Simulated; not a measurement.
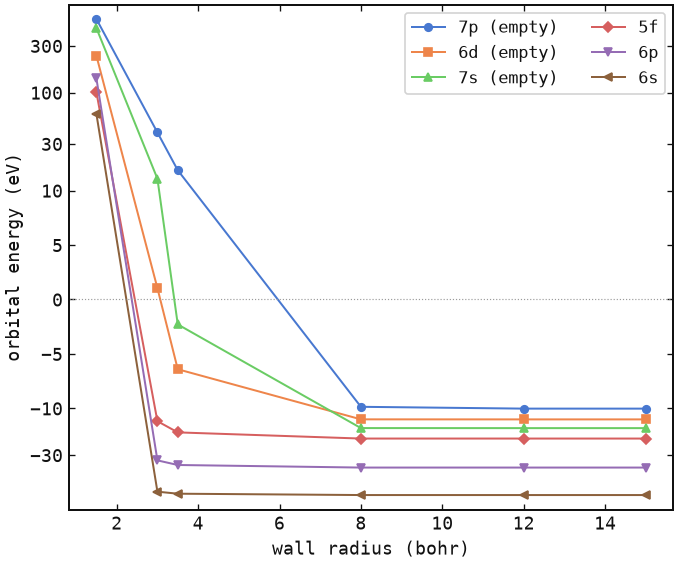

The mendelevium ion Md²⁺ in the configuration [Rn] 5f13. It is put inside a hard spherical wall of varying radius. Computed with the in-house radial solver: scalar-relativistic Kohn-Sham, PBE, spin-unpolarised, spherical densities, finite nucleus. The plot shows the outer orbital energies, on a scale that is linear within ±10 eV and logarithmic beyond.

**Describe the level shifts under confinement.**

The levels rise as the wall closes in: 5f goes from −20.3 eV at 15 bohr to 101.0 eV at 1.5 bohr and passes zero between 3 and 1.5 bohr. On compression 6d drops below 7s between 8 and 3.5 bohr and 5f drops below 6p between 3 and 1.5 bohr; in each crossing pair the level of higher l rises less. The fastest to rise is 7p (by 574.4 eV), the slowest 5f (by 121.3 eV): the wall presses hardest on the most extended orbitals.

Run times: 6 timed runs behind this needed 0.14 to 0.18 s of wall time each (median 0.17 s), on one thread (processor not recorded).
